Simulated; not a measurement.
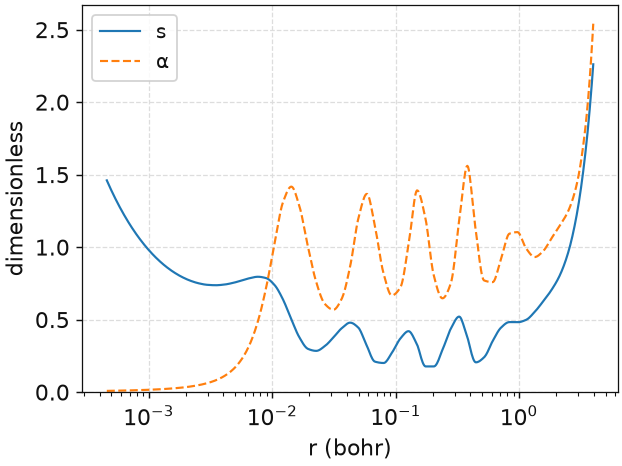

Atomic darmstadtium (Ds) in the configuration [Rn] 5f14 6d8.75 7s1.25 (6d: 5 up, 3.75 down, 7s: 1 up, 0.25 down). Theory: scalar-relativistic Kohn-Sham, B86b exchange with PBE correlation, spin-polarised, spherical densities, point nucleus (computed with the in-house radial solver).

The plot shows the reduced density gradient s and the kinetic indicator α = (τ − τW)/τunif, the ingredients of GGAs and meta-GGAs.

> Describe it and give its main numbers.

s starts near 1.46 at the inner end, has maxima between the shells at r = 0.0077 bohr (0.80), 0.043 bohr (0.48), 0.13 bohr (0.42), 0.33 bohr (0.52) and 0.84 bohr (0.48), and grows in the tail, to 2.3 at 4.0 bohr. α peaks at r = 0.014 bohr (1.4), 0.058 bohr (1.4), 0.15 bohr (1.4), 0.38 bohr (1.6) and 0.96 bohr (1.1), where shells overlap, and is small where one s orbital dominates. In the tail α rises again, to 2.5 at the end, as it does where the highest occupied level has l > 0.

The run behind this took 0.59 s of wall time on one thread (processor not recorded).
